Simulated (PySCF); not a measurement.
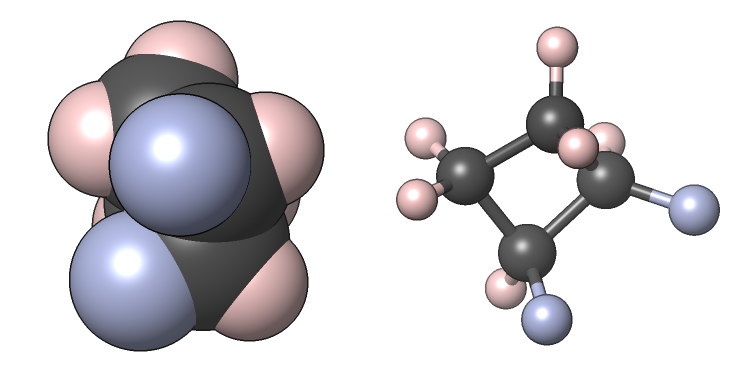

Both panels show the same species. Colours: fluorine light blue, carbon dark grey, hydrogen pink.

Describe the molecule.

Formula C4H6F2. Its SMILES string is `F[C@@H]1CC[C@@H]1F`. Independent rings (smallest set): 1 of 4 members. Among its groups: C–F bond.

More results for the same structure follow; atom numbers are the same in all pictures, views and colours differ. The geometry was computed by an optimisation with PBE0-D3(BJ)/def2-SVP. No frequency run is at hand to confirm it as a minimum.

**Dipole moment**

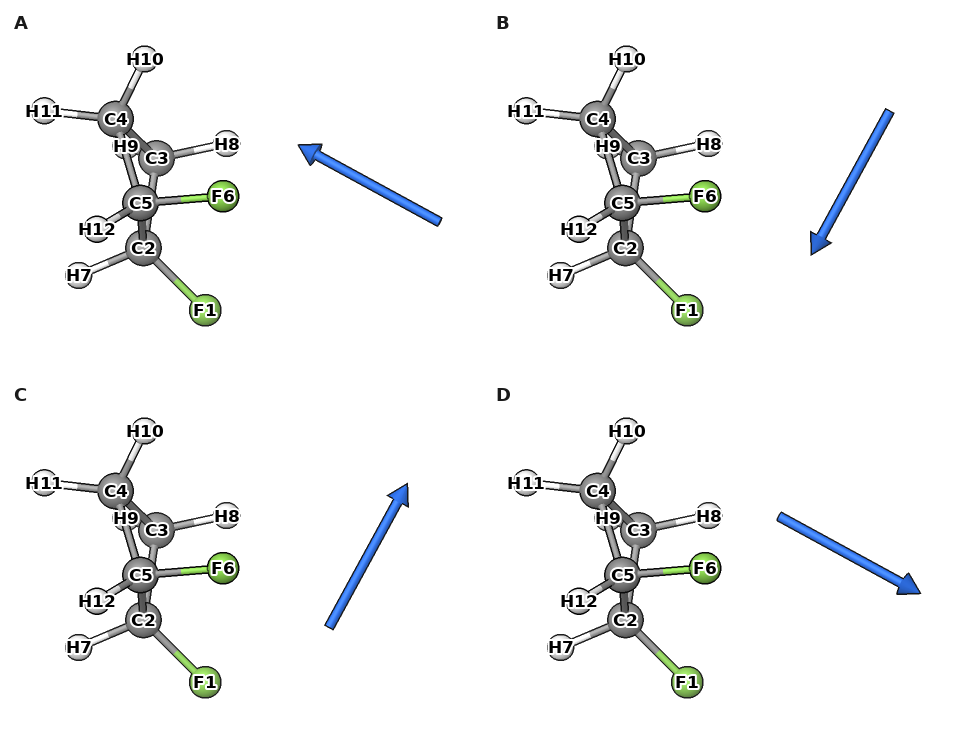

The same molecule four times, each with an arrow. No frequency run is at hand to confirm it as a minimum. Level of theory: LDA/pcSseg-2, gas phase (PySCF 2.14.0).

Which arrow points along the dipole moment, from the negative to the positive end?

A. The dipole moment is 2.90 D; it points from the side of F1 to the side of H11 (the outermost atoms at the two ends).

**Ring current**

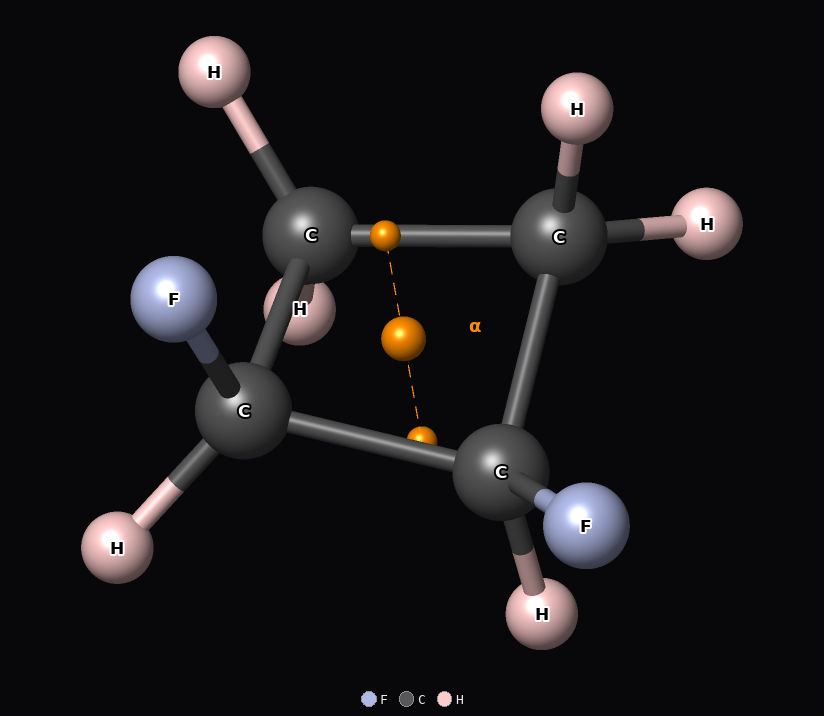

The small points mark where nucleus-independent chemical shifts (NICS) were computed: at the centre of each lettered ring and 1 Å above and below it. No frequency run is at hand to confirm it as a minimum. Method: GIAO B97-D/pcSseg-2 NMR shielding, non-relativistic, gas phase (PySCF 2.14.0).

Give NICS(0), NICS(1) and the out-of-plane component NICS(1)zz for each ring (means of the two sides).

```tsv
ring	members	NICS(0)	NICS(1)	NICS(1)zz
α	C4	−3.0	−2.5	1.0
```

Values in ppm.

**NMR shielding**

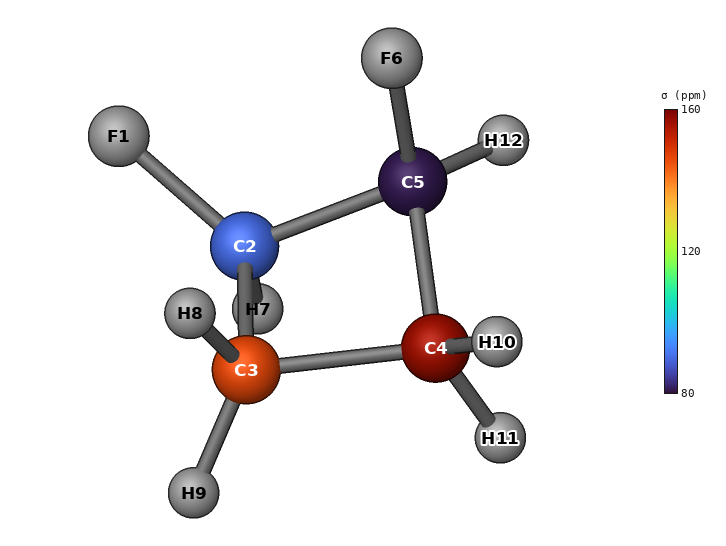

Atoms are coloured by their isotropic NMR shieldings (C only, the others grey). No frequency run is at hand to confirm it as a minimum. Properties computed with GIAO B3LYP/pcSseg-2 NMR shielding, non-relativistic, gas phase (PySCF 2.14.0).

Which C atom is the most shielded (lowest chemical shift)?

C4 (156.3 ppm).

Which C atom is the least shielded (highest chemical shift)?

C5 (81.0 ppm).

How wide is the range of C shifts?

75.3 ppm.

Give the isotropic NMR shieldings of the C atoms atom by atom.

```csv
atom,σ (ppm)
C2,90.2
C3,146.2
C4,156.3
C5,81.0
```

Wall-clock times with 12 atoms in the input: B3LYP/pcSseg-2 NMR shielding, 26 s; LDA/pcSseg-2 NMR shielding, 28 s; PBE0-D3(BJ)/def2-SVP geometry optimisation, 29 s; B97-D/pcSseg-2 NMR shielding, 37 s. They ran on one thread of Intel Xeon 6975P-C. Each time covers all that its run computed. The hosts were shared with other jobs.
